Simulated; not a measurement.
## Electronic structure of C4H5B (SMILES B/C=C/C#C) in real space

Input

```
crystal:
  periodic: [false, false, false]
  atoms:
    - symbol: C
      position_ang: [0.677512, -2.140518, 0.460576]
    - symbol: C
      position_ang: [1.305018, -2.278443, 1.661519]
    - symbol: C
      position_ang: [1.587183, -3.512228, 2.305367]
    - symbol: C
      position_ang: [1.838319, -4.557196, 2.873679]
    - symbol: B
      position_ang: [0.424403, -0.748672, -0.142592]
    - symbol: H
      position_ang: [0.791342, 0.229381, 0.465917]
    - symbol: H
      position_ang: [-0.130063, -0.612615, -1.205353]
    - symbol: H
      position_ang: [0.366272, -3.060879, -0.047388]
    - symbol: H
      position_ang: [1.628974, -1.375287, 2.195065]
    - symbol: H
      position_ang: [2.057129, -5.484171, 3.370195]
basis:
  gaussian:
    orbitals: def2-TZVPD
hamiltonian:
  xc: {name: PBE0}
output:
  forces: true
  orbitals: {seedname: orbitals}
```

Launched as:

```sh
dft run input.yaml --threads 2 --pin off --max-ram 5220MiB --events-out events.jsonl --progress --plain --runs-dir runs
```

Geometry: B3LYP-D3(BJ)/def2-SVP.

All numbers below come from an electronic-structure code, isolated molecule in a Gaussian basis; Kohn-Sham density functional theory, functional PBE0.

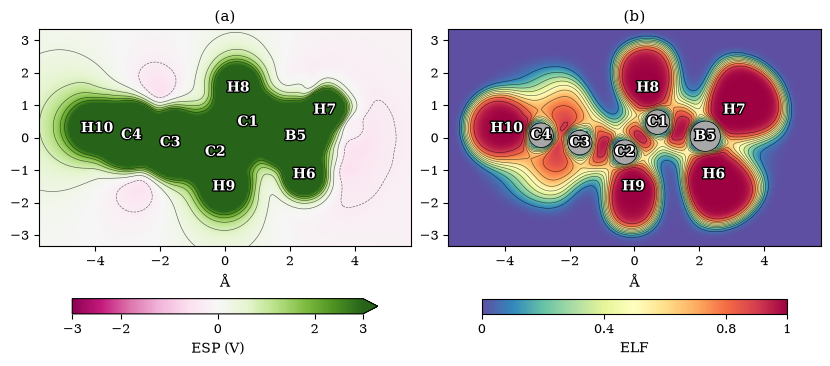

Figure 1. (a) electrostatic potential; (b) ELF on the molecular plane. Grey discs cover the atomic cores in the ELF map.

What does the map show?

Atoms in the plane: C, B and H. C–C (1.22 Å): the ELF peaks at about 0.85 between the atoms: a short, multiple covalent bond. C–B (1.54 Å): the ELF peaks at about 1 between the atoms, as expected for a covalent bond. C–H (1.07 Å): the ELF climbs to about 1 towards the hydrogen, as it does in any bond to H; a covalent bond by its length. C–C (1.36 Å): the ELF peaks at about 0.95 between the atoms: localised, covalent bonding. B–H (1.21 Å): the ELF climbs to about 1 towards the hydrogen; a covalent bond by its length. In this plane, outside the dense part of the molecule, the potential is most negative (−0.6 V) near C4.

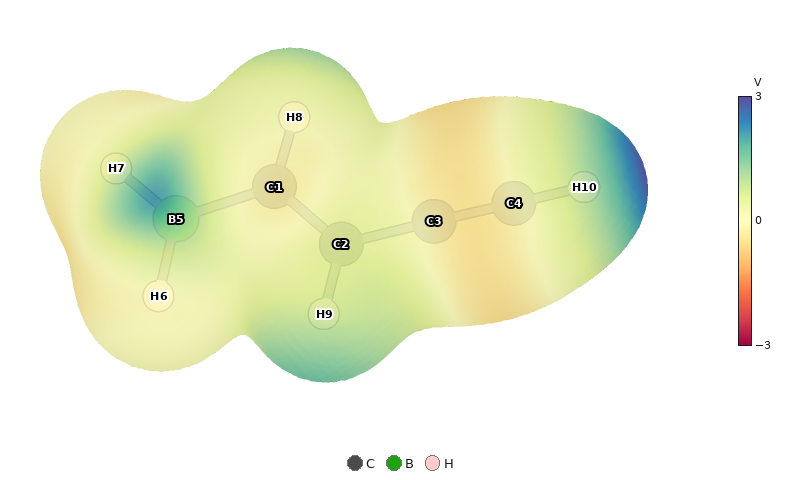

Figure 2. The electrostatic potential painted on the density surface at 0.004 e/bohr³, seen at a tilt; the colour scale runs from red (negative) to blue (positive).

Which sites attract a positive test charge, and which a negative one?

A positive charge is drawn to the negative regions and a negative charge to the positive ones. The most negative region (about −0.5 V) lies over C3 and C4, the most positive (about +2.7 V) over H10.

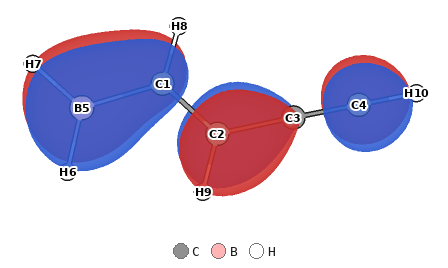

Figure 3. The LUMO at ±0.1 Å⁻³ᐟ² (blue and red are the two phases), seen across its widest extent.

Describe this orbital and give its energy.

Its weight (Hirshfeld) is mainly on B5 (about 30 %), C2 (about 20 %), C1 (about 15 %), C4 (about 15 %) and C3 (about 5 %); it changes sign across the molecular plane (π type); π-bonding across C1–B5 and C2–C3; π-antibonding (a node) across C1–C2 and C3–C4. Its energy is −2.66 eV.

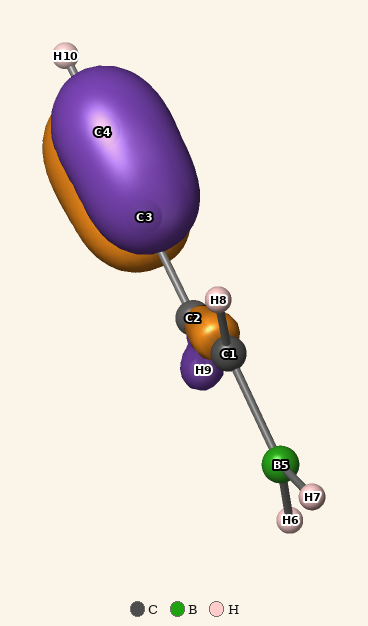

Figure 4. The HOMO−1 at ±0.2 Å⁻³ᐟ² (orange and purple are the two phases), seen at an oblique angle.

Describe this orbital and give its energy.

Its weight (Hirshfeld) is mainly on C4 (about 45 %) and C3 (about 40 %); it is symmetric in the molecular plane (an in-plane orbital: σ, lone-pair or in-plane π type). Its energy is −8.41 eV.

Cost: the run behind this (10 atoms in its input) took 3.9 s of wall time on 2 threads of Intel Xeon 6975P-C (Granite Rapids). The host was shared, and the program was a development build.
